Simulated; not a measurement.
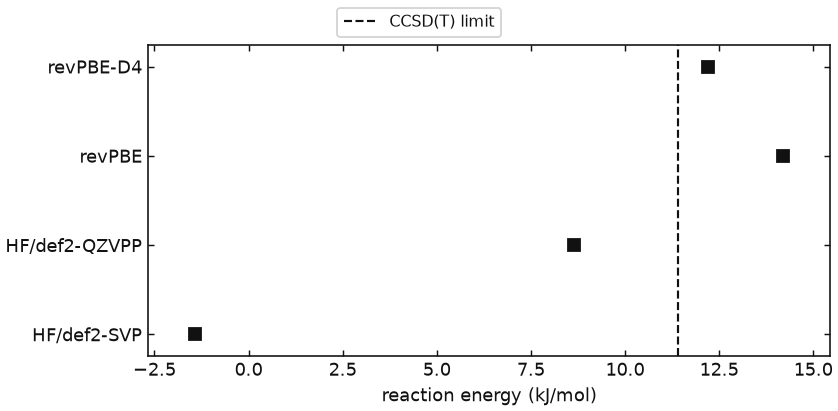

Electronic reaction energy of CH₆GeSe (C[Se][GeH3]) + CH₅AlS ([CH3][AlH][SH]) → C₂H₇AlS (C[CH2][AlH][SH]) + GeH₄Se ([GeH3][SeH]) (SMILES in brackets) at several levels (functionals in def2-TZVPP unless a basis is named), isolated molecules at PBE0-D4 triple-zeta geometries, minima by their frequencies, no zero-point or thermal terms. The line is frozen-core CCSD(T) at the basis limit (MP2 extrapolated from triple and quadruple zeta, plus CCSD(T) less MP2 in a smaller set). No dispersion term is added to revPBE. The distance of HF/def2-SVP to the limit includes basis error.

> What do zero-point energy and temperature add?

Zero-point change −2.0 kJ/mol; at 298.15 K and 1 bar the CCSD(T) limit plus thermal terms gives an enthalpy of reaction of 8.2 and a free energy of 12.5 kJ/mol (harmonic PBE0-D4 modes, ideal gas).

> Give the values.

```
        level  kJ/mol  less CCSD(T) limit
    revPBE-D4    12.2                 0.8
       revPBE    14.2                 2.8
HF/def2-QZVPP     8.6                −2.8
  HF/def2-SVP    −1.4               −12.8
CCSD(T) limit    11.4                 0.0
```

Caveats: no scalar relativity up to krypton; outer-core shells are correlated without core-valence functions, which makes the correlated values less sure; one conformer of each flexible molecule.
